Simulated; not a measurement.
## Geometry relaxation, with input and output: Nb

System: Nb (Fm-3m, 1 atom in the cell).
Method: DFT, PBE, PAW with the program's default frozen-core files, scalar-relativistic, no spin polarisation.

The structure was built on a prototype by a generator; it need not be a known phase. It belongs to a series of runs on one base structure; here: cell relaxed at zero pressure. Figures and captions count atoms from 1; the log counts them from 0 in places.

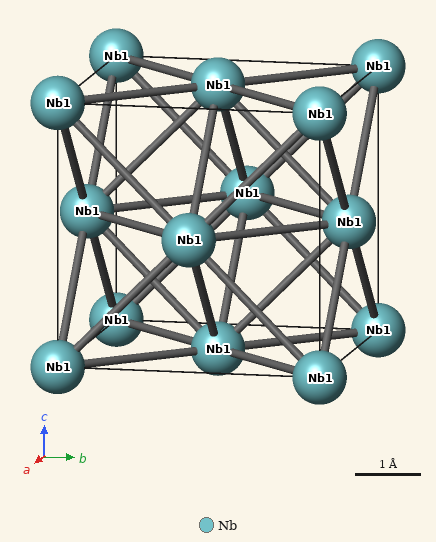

The starting structure (ball-and-stick view of the cell 4 times as large as that of the calculation, set on its symmetry axes, seen slightly off an axis; atoms are numbered from 1 in the order of the input). An atom can appear more than once, as a periodic image. Near neighbours in the periodic cell (some may lie outside the picture): Nb has 12 Nb at 2.95 Å.

**Input**
```yaml
crystal:
  lattice:
    - [0.0, 2.0849260709, 2.0849260709]
    - [2.0849260709, 0.0, 2.0849260709]
    - [2.0849260709, 2.0849260709, 0.0]
  atoms:
    - { symbol: Nb, position: [0.0, 0.0, 0.0] }
kpoints:
  mp_grid: { grid: [17, 17, 17] }
scf:
  occupations: { method: fermi_dirac, width: 0.08 }
hamiltonian:
  xc: pbe
  pseudopotentials: { kind: paw }
output:
  forces: true
  stress: true
relax:
  f_tol: 0.005
  max_steps: 40
  cell: {}
```

Hardware: 1 thread of Arm Neoverse V1, 112 GiB of memory available, shared host.

Run as:
```bash
dft run input.yaml --threads 1 --pin off --max-ram 2048MiB --backend cpu --events-out ev --progress --plain --runs-dir out
```

**Output**
```
Engine: dft, aarch64-unknown-linux-gnu
Pseudopotentials: kind: paw
Pseudopotential: Nb, paw, valence charge 13, recommended cutoff 420 eV (normal), Nb.paw
Functional definition: PBE
  parameter kappa = 0.804
  parameter beta = 0.06672455060314922
  exchange = pbe_x(kappa = kappa, mu = beta*pi^2/3)
  correlation = pbe_c(beta = beta)
Crystal: 1 atoms, lattice volume = 18.126 Å³
Basis set: ecut = 420 eV, 339 PW (Γ), exchange–correlation on 40×40×40 points (8 copies of the dense FFT grid, shifted against one another)
Bands: 11, of which v1, the nominal top of the filled ones, is band 7 counted from 1 (6 counted from 0)
Symmetry: 48 space group operations
Space group: Fm-3m (ITA 225), of the structure as read, at distance tolerance 2.6e-5 Å
k-points: 165 of 4913
Non-local potential: Nb, projectors of the file, l = 0: 3, l = 1: 2, l = 2: 2, l = 3: 1
PAW form: soft (Blöchl's): semilocal exchange-correlation on the pseudo side does not see the compensation charge
PAW one-centre angular grid: Nb, 590 points (default); XC on 64 Gauss nodes
Initial density: superposition of atomic densities (neutral atoms: chi_scale 0, normalization atom), corrected by the library's trained network
Initial wavefunctions: pseudopotential atomic-orbital guess
Functional: x = pbe(κ = 0.804, μ = 0.2195149727645171), c = pbe(β = 0.06672455060314922)
SCF iter   1: F=—  HF=-4551.963086 eV  |F-HF|=—  |Δ(HF+E_count)|=         —  Δρ=2.92e-3  dr2=4.63e-4  ethr=1.77e-3  ⟨swp⟩=5.0  Hψ=10600  notcnv=0
preconditioner: auto → none  [metal: Δε(μ)=0.018 eV  Ē_g=7.369 eV  σ=0.080 eV  W_gap=0.05  n_scr=0 (ndim 8)  ℏωp=19.5 eV  f_vac=0.000  D(μ)=1.55/eV (n_scr^D=14)]
SCF iter   2: F=—  HF=-4551.963300 eV  |F-HF|=—  |Δ(HF+E_count)|=   2.14e-4  Δρ=1.51e-3  dr2=1.25e-4  ethr=3.56e-6  ⟨swp⟩=2.3  Hψ=3833  notcnv=0
SCF iter   3: F=—  HF=-4551.963390 eV  |F-HF|=—  |Δ(HF+E_count)|=   8.92e-5  Δρ=2.00e-4  dr2=3.74e-6  ethr=9.61e-7  ⟨swp⟩=2.8  Hψ=2946  notcnv=0
SCF iter   4: F=—  HF=-4551.963386 eV  |F-HF|=—  |Δ(HF+E_count)|=   3.60e-6  Δρ=7.10e-5  dr2=3.36e-7  ethr=2.88e-8  ⟨swp⟩=2.8  Hψ=2944  notcnv=0
iter 5 did not close the SCF: its close was put off for the readings that it lacked (scf_convergence_deferred on its scf_iter line)
SCF iter   5: F=-4551.963386 eV  HF=-4551.963386 eV  |F-HF|=1.19e-8  |Δ(HF+E_count)|=   1.02e-7  Δρ=1.66e-5  dr2=2.20e-8  ethr=2.59e-9  ⟨swp⟩=2.0  Hψ=2776  notcnv=0
SCF iter   6: F=-4551.963386 eV  HF=-4551.963386 eV  |F-HF|=3.55e-11  |Δ(HF+E_count)|=   5.85e-9  Δρ=9.96e-7  dr2=6.77e-11  ethr=1.69e-10  ⟨swp⟩=2.0  Hψ=6334  notcnv=0
SCF 1 converged in 6 iterations: F = -4551.963386 eV  dr2 = 6.77e-11
  greatest PAW one-centre occupation: 0.998 electrons in one spin orbital (limit 2), on the Nb atom at site 0 (counted from 0), in its partial waves of l = 0
relax step   1: F+E_penalty+E_count = -4551.96338585 eV  Δ(F+E_penalty+E_count) = +0.000e0 eV  max|allowed force component| = 0.000e0 eV/Å  Δτ_max = 0.0000 Å  P = +6.085 GPa  Ω = 18.126 Å³  (6 SCF iters, dr2 threshold 1.00e-7 eV, accepted)
Crystal: 1 atoms, lattice volume = 20.327 Å³
Basis set: ecut = 420 eV, 411 PW (Γ), exchange–correlation on 40×40×40 points (8 copies of the dense FFT grid, shifted against one another)
Initial density: handed on by an earlier stage of this run
Initial wavefunctions: those handed on with the density
iter 1 solved again at ethr=1.53e-5 eV; its pass at ethr=3.10e-3 eV (dr2=1.99e-3 eV) is discarded
SCF iter   1: F=—  HF=-4551.916436 eV  |F-HF|=—  |Δ(HF+E_count)|=         —  Δρ=4.60e-3  dr2=1.92e-3  ethr=1.53e-5  ⟨swp⟩=1.0  Hψ=13506  notcnv=0
preconditioner: auto → none  [metal: Δε(μ)=0.021 eV  Ē_g=6.561 eV  σ=0.080 eV  W_gap=0.06  n_scr=8 (ndim 8)  ℏωp=18.4 eV  f_vac=0.000  D(μ)=1.64/eV (n_scr^D=14)]
SCF iter   2: F=—  HF=-4551.916923 eV  |F-HF|=—  |Δ(HF+E_count)|=   4.87e-4  Δρ=2.18e-3  dr2=4.26e-4  ethr=1.48e-5  ⟨swp⟩=1.0  Hψ=1815  notcnv=0
SCF iter   3: F=—  HF=-4551.917143 eV  |F-HF|=—  |Δ(HF+E_count)|=   2.20e-4  Δρ=3.59e-4  dr2=1.96e-5  ethr=3.28e-6  ⟨swp⟩=1.1  Hψ=1844  notcnv=0
SCF iter   4: F=—  HF=-4551.917137 eV  |F-HF|=—  |Δ(HF+E_count)|=   6.06e-6  Δρ=5.90e-5  dr2=1.69e-7  ethr=1.51e-7  ⟨swp⟩=2.4  Hψ=2759  notcnv=0
SCF iter   5: F=-4551.917137 eV  HF=-4551.917137 eV  |F-HF|=5.35e-10  |Δ(HF+E_count)|=   5.68e-8  Δρ=3.35e-6  dr2=1.10e-9  ethr=7.69e-10  ⟨swp⟩=4.0  Hψ=5492  notcnv=0
SCF 2 converged in 5 iterations: F = -4551.917137 eV  dr2 = 1.10e-9
relax step   2: F+E_penalty+E_count = -4551.91713670 eV  Δ(F+E_penalty+E_count) = +4.625e-2 eV  max|allowed force component| = 0.000e0 eV/Å  Δτ_max = 0.0000 Å  P = -11.185 GPa  Ω = 20.327 Å³  energy of the carried Pulay correction = -4.287e-4 eV  (5 SCF iters, dr2 threshold 1.00e-7 eV, rejected (line search))
Crystal: 1 atoms, lattice volume = 18.845 Å³
iter 1 solved again at ethr=5.56e-6 eV; its pass at ethr=3.10e-3 eV (dr2=7.23e-4 eV) is discarded
SCF iter   1: F=—  HF=-4551.974754 eV  |F-HF|=—  |Δ(HF+E_count)|=         —  Δρ=3.04e-3  dr2=7.37e-4  ethr=5.56e-6  ⟨swp⟩=1.3  Hψ=13697  notcnv=0
preconditioner: auto → none  [metal: Δε(μ)=0.014 eV  Ē_g=7.079 eV  σ=0.080 eV  W_gap=0.04  n_scr=0 (ndim 8)  ℏωp=19.1 eV  f_vac=0.000  D(μ)=1.58/eV (n_scr^D=14)]
SCF iter   2: F=—  HF=-4551.974957 eV  |F-HF|=—  |Δ(HF+E_count)|=   2.03e-4  Δρ=1.49e-3  dr2=1.76e-4  ethr=5.56e-6  ⟨swp⟩=1.0  Hψ=1815  notcnv=0
SCF iter   3: F=—  HF=-4551.975040 eV  |F-HF|=—  |Δ(HF+E_count)|=   8.25e-5  Δρ=1.42e-4  dr2=2.96e-6  ethr=1.35e-6  ⟨swp⟩=1.0  Hψ=1815  notcnv=0
SCF iter   4: F=—  HF=-4551.975037 eV  |F-HF|=—  |Δ(HF+E_count)|=   3.03e-6  Δρ=3.95e-5  dr2=6.41e-8  ethr=2.28e-8  ⟨swp⟩=2.3  Hψ=2847  notcnv=0
SCF iter   5: F=—  HF=-4551.975037 eV  |F-HF|=—  |Δ(HF+E_count)|=   6.18e-7  Δρ=3.99e-6  dr2=1.07e-9  ethr=4.93e-10  ⟨swp⟩=2.5  Hψ=2954  notcnv=0
SCF iter   6: F=—  HF=-4551.975037 eV  |F-HF|=—  |Δ(HF+E_count)|=  4.38e-10  Δρ=3.46e-7  dr2=1.46e-11  ethr=8.24e-12  ⟨swp⟩=1.6  Hψ=2361  notcnv=0
SCF iter   7: F=-4551.975037 eV  HF=-4551.975037 eV  |F-HF|=9.09e-13  |Δ(HF+E_count)|=  2.73e-12  Δρ=2.07e-8  dr2=3.29e-14  ethr=1.00e-12  ⟨swp⟩=5.0  Hψ=6201  notcnv=0
SCF 3 converged in 7 iterations: F = -4551.975037 eV  dr2 = 3.29e-14
relax step   3: F+E_penalty+E_count = -4551.97503745 eV  Δ(F+E_penalty+E_count) = -1.165e-2 eV  max|allowed force component| = 0.000e0 eV/Å  Δτ_max = 0.0000 Å  P = -0.625 GPa  Ω = 18.845 Å³  energy of the carried Pulay correction = -1.456e-4 eV  (7 SCF iters, accepted)
Crystal: 1 atoms, lattice volume = 18.775 Å³
iter 1 solved again at ethr=1.23e-8 eV; its pass at ethr=3.10e-3 eV (dr2=1.60e-6 eV) is discarded
SCF iter   1: F=—  HF=-4551.975195 eV  |F-HF|=—  |Δ(HF+E_count)|=         —  Δρ=1.47e-4  dr2=1.73e-6  ethr=1.23e-8  ⟨swp⟩=2.0  Hψ=12420  notcnv=0
preconditioner: auto → none  [metal: Δε(μ)=0.015 eV  Ē_g=7.106 eV  σ=0.080 eV  W_gap=0.05  n_scr=0 (ndim 8)  ℏωp=19.2 eV  f_vac=0.000  D(μ)=1.58/eV (n_scr^D=14)]
SCF iter   2: F=—  HF=-4551.975193 eV  |F-HF|=—  |Δ(HF+E_count)|=   1.92e-6  Δρ=6.86e-5  dr2=3.66e-7  ethr=1.23e-8  ⟨swp⟩=1.0  Hψ=1815  notcnv=0
SCF iter   3: F=-4551.975193 eV  HF=-4551.975193 eV  |F-HF|=1.10e-8  |Δ(HF+E_count)|=   2.10e-7  Δρ=1.29e-5  dr2=2.12e-8  ethr=7.69e-10  ⟨swp⟩=4.0  Hψ=4973  notcnv=0
SCF 4 converged in 3 iterations: F = -4551.975193 eV  dr2 = 2.12e-8
relax step   4: F+E_penalty+E_count = -4551.97519306 eV  Δ(F+E_penalty+E_count) = -1.556e-4 eV  max|allowed force component| = 0.000e0 eV/Å  Δτ_max = 0.0000 Å  P = -0.030 GPa  Ω = 18.775 Å³  energy of the carried Pulay correction = -1.318e-4 eV  (3 SCF iters, dr2 threshold 1.00e-7 eV, accepted)
Initial wavefunctions: pseudopotential atomic-orbital guess (no wavefunctions were taken with the density)
iter 1 solved again at ethr=2.32e-8 eV; its pass at ethr=3.10e-3 eV (dr2=3.01e-6 eV) is discarded
SCF iter   1: F=—  HF=-4551.975326 eV  |F-HF|=—  |Δ(HF+E_count)|=         —  Δρ=8.72e-5  dr2=1.19e-7  ethr=2.32e-8  ⟨swp⟩=3.1  Hψ=15979  notcnv=0
SCF iter   2: F=—  HF=-4551.975324 eV  |F-HF|=—  |Δ(HF+E_count)|=   1.72e-6  Δρ=4.32e-5  dr2=2.69e-8  ethr=9.18e-10  ⟨swp⟩=1.0  Hψ=1830  notcnv=0
SCF iter   3: F=—  HF=-4551.975325 eV  |F-HF|=—  |Δ(HF+E_count)|=   3.56e-7  Δρ=2.54e-6  dr2=3.18e-10  ethr=2.07e-10  ⟨swp⟩=2.0  Hψ=2888  notcnv=0
SCF iter   4: F=—  HF=-4551.975325 eV  |F-HF|=—  |Δ(HF+E_count)|=  7.18e-10  Δρ=4.69e-7  dr2=3.14e-11  ethr=2.45e-12  ⟨swp⟩=2.3  Hψ=2701  notcnv=0
SCF iter   5: F=-4551.975325 eV  HF=-4551.975325 eV  |F-HF|=1.82e-12  |Δ(HF+E_count)|=  9.09e-13  Δρ=1.15e-7  dr2=1.43e-12  ethr=1.00e-12  ⟨swp⟩=5.0  Hψ=6221  notcnv=0
SCF 5 converged in 5 iterations: F = -4551.975325 eV  dr2 = 1.43e-12
relax step   5: F+E_penalty+E_count = -4551.97532460 eV  Δ(F+E_penalty+E_count) = -1.315e-4 eV  max|allowed force component| = 0.000e0 eV/Å  Δτ_max = 0.0000 Å  P = -0.030 GPa  Ω = 18.775 Å³  stress off target by 3.02e-2 GPa  SCF on the basis re-selected at this cell (its energy is not comparable with the rows above)  (5 SCF iters)
```

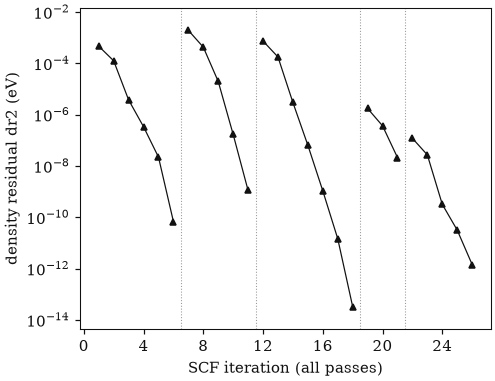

Convergence of the self-consistent field: density residual dr2 against the SCF iteration. The dotted lines part the SCF passes of the relaxation: geometry steps, rejected trials and re-solves on a re-selected basis. The 5 passes take 3 to 7 iterations each, 26 in all.

```
basis re-selected at this cell: Δ(F+E_penalty+E_count) = -1.315e-4 eV, ΔP = -0.000 GPa vs the last step (what re-selecting the basis moved, of the pressure what is left beyond the Pulay correction that the steps carried, after the strain that the cell walked since its last selection, with what the two solves' SCF thresholds leave and, on support functions, any second-order correction that the steps lacked; it is no measure of the basis error at this ecutwfc). This SCF's stress stands 3.02e-2 GPa from its target on what of the cell is left free (relax.cell.stress_tol is 5.00e-2 GPa) and its largest allowed force component is 0.00e0 eV/Å (relax.f_tol is 5.00e-3 eV/Å): within both
SCF converged after 5 iterations
Free energy (F): -4551.975325 eV
Harris-Foulkes:  -4551.975325 eV  (|F-HF|=1.82e-12)
Internal energy: -4551.942390 eV  (E = F + TS)
E sigma→0 (E₀):  -4551.958857 eV
Entropy (-TS):   -0.032935 eV (-32.935 meV/atom)
Fermi energy:    17.300447 eV
--- Per-component energies (eV) ---
  E_band       = -78.303091
  E_kinetic    = 393.976595
  E_local      = -717.592338  (includes V_loc(G=0)·N_el)
  E_nonlocal   = 119.594860
  E_hartree    = 222.891637
  E_xc         = -175.264480
  E_vxc        = -212.561449  (∫ρ·V_xc dr)
  E_paw        = -3073.284336  (= ΣΔE_a)
  E_vpaw       = -107.504066  (= ΣTr[D̂ρ^β])
  E_aug_tail   = 0.000008  (compensation charges beyond the density's cutoff)
  E_ewald      = -1322.264336
  E_smearing   = -0.032935  (= −TS)
  E_closure    = 0.000000  (closes the sum)
  Σ components = -4551.975325   (vs F -4551.975325, Δ=0.00e0)
--- Forces (eV/Å), atoms counted from 1 ---
  atom   1  Nb    -0.00000000     0.00000000     0.00000000
  max |Σ_I F_I| component: 4.11e-32 eV/Å
--- Stress (GPa, compression-positive) ---
       -0.030160      -0.000000      -0.000000
       -0.000000      -0.030160       0.000000
       -0.000000       0.000000      -0.030160
  P = ⅓ Tr σ = -0.0302 GPa (-0.302 kbar)
--- Relaxed structure (4 steps of the walk, 3 accepted, 1 SCFs on fresh bases) ---
  F+E_penalty+E_count = -4551.97532460 eV   max|allowed force component| = 0.000e0 eV/Å   (the final SCF, on the basis selected at the relaxed cell)
  cell:  # Å, volume = 18.7754 Å³
    - [1.7196880611022615e-34, 2.1095338767330194, 2.1095338767330194]
    - [2.1095338767330194, 2.073975647764533e-34, 2.1095338767330194]
    - [2.1095338767330194, 2.1095338767330194, 1.632111354286869e-35]
  atoms:
    - { symbol: Nb, position: [0.0, 0.0, 0.0] }
```

**Trajectory as extended XYZ (Å, eV, eV/Å), 5 frames, from step=1 to step=5**
```
1
Lattice="0.0000 2.0849 2.0849 2.0849 0.0000 2.0849 2.0849 2.0849 0.0000" Properties=species:S:1:pos:R:3:forces:R:3 step=1 energy=-4551.96339 pressure_GPa=6.08
Nb    0.0000    0.0000    0.0000    0.0000   0.0000   0.0000
1
Lattice="0.0000 2.1661 2.1661 2.1661 0.0000 2.1661 2.1661 2.1661 0.0000" Properties=species:S:1:pos:R:3:forces:R:3 step=2 energy=-4551.91714 pressure_GPa=-11.18 accepted=F
Nb    0.0000    0.0000    0.0000    0.0000   0.0000   0.0000
1
Lattice="0.0000 2.1121 2.1121 2.1121 0.0000 2.1121 2.1121 2.1121 0.0000" Properties=species:S:1:pos:R:3:forces:R:3 step=3 energy=-4551.97504 pressure_GPa=-0.62
Nb    0.0000    0.0000    0.0000    0.0000   0.0000   0.0000
1
Lattice="0.0000 2.1095 2.1095 2.1095 0.0000 2.1095 2.1095 2.1095 0.0000" Properties=species:S:1:pos:R:3:forces:R:3 step=4 energy=-4551.97519 pressure_GPa=-0.03
Nb    0.0000    0.0000    0.0000    0.0000   0.0000   0.0000
1
Lattice="0.0000 2.1095 2.1095 2.1095 0.0000 2.1095 2.1095 2.1095 0.0000" Properties=species:S:1:pos:R:3:forces:R:3 step=5 energy=-4551.97533 pressure_GPa=-0.03
Nb    0.0000    0.0000    0.0000    0.0000   0.0000   0.0000
```

**Key numbers**

```tsv
quantity	value
outcome	converged
space group (tolerance 0.01 Å)	Fm-3m (225)
electrons treated	13
free energy	−4551.9753 eV
Fermi energy	17.300 eV
pressure	−0.03 GPa
final volume	18.78 Å³
largest force (length of the vector) at the end	under 0.001 eV/Å
final cell	a = 2.983 Å, b = 2.983 Å, c = 2.983 Å, α = 60.00°, β = 60.00°, γ = 60.00°
wall time	9.8 s
peak memory	0.3 GiB
```
